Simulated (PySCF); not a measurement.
Input

```
{"job": {"kind": "nmr", "xc": "PBE0", "basis": "pcSseg-1"}, "charge": 0, "multiplicity": 1}
C      2.632513     0.248104     0.757625
C      3.021757    -0.455771    -0.331779
S      1.722198    -0.695598    -1.441468
C      0.632292     0.171758    -0.405272
C     -0.796264     0.304034    -0.771098
O     -1.473156     1.293847     0.014125
C     -2.400845     0.519616     0.787992
Si    -1.962879    -1.107760    -0.126780
C      1.263169     0.600429     0.720752
H      3.291831     0.509133     1.566315
H      3.989054    -0.852780    -0.566383
H     -0.887829     0.551601    -1.835068
H     -2.142181     0.570042     1.850710
H     -3.409437     0.923604     0.666952
H     -2.942214    -1.586278    -1.096909
H     -1.311614    -2.148421     0.661038
H      0.766609     1.166469     1.487725
```

Launched as:

```sh
OMP_NUM_THREADS=1 python probes_run.py task.json out
```

Geometry: GFN2-xTB.

The calculation used PySCF, PBE0/pcSseg-1, SCF density, gas phase, non-relativistic.

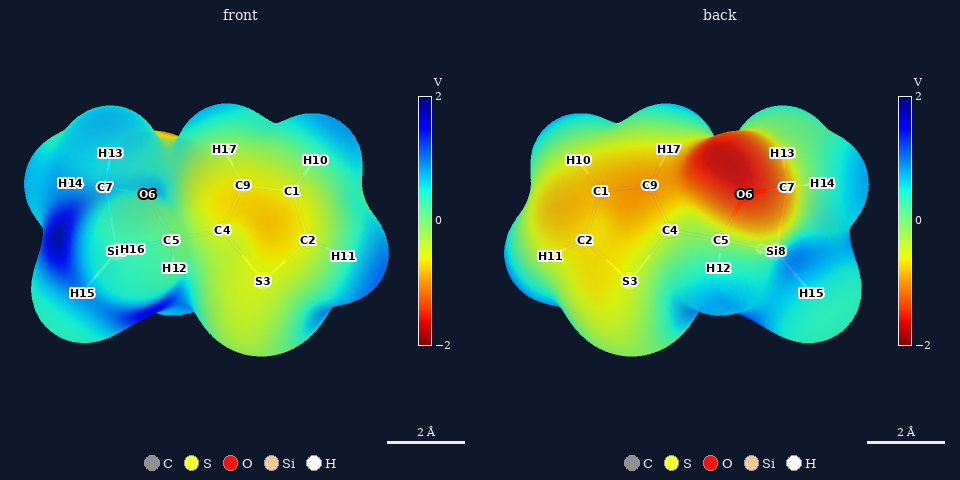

C6H8OSSi. The molecular electrostatic potential painted on the density surface at 0.002 e/bohr³, seen from the front and from behind; the colour scale runs from red (negative) to blue (positive).

Q: Where is the surface potential most negative and most positive?

A: The most negative region (about −1.7 V) lies over O6, the most positive (about +1.7 V) over Si8. O6 is a likely acceptor of a hydrogen bond.

Q: What dipole moment does the calculation give?

A: Its dipole moment is 2.12 D.

Time and hardware: the PBE0/pcSseg-1 NMR shielding run behind this (17 atoms in its input) took 86 s (wall time) on one thread of Arm Neoverse N1, with a peak memory of 0.93 GiB. The host was shared with other jobs, which can slow a run.
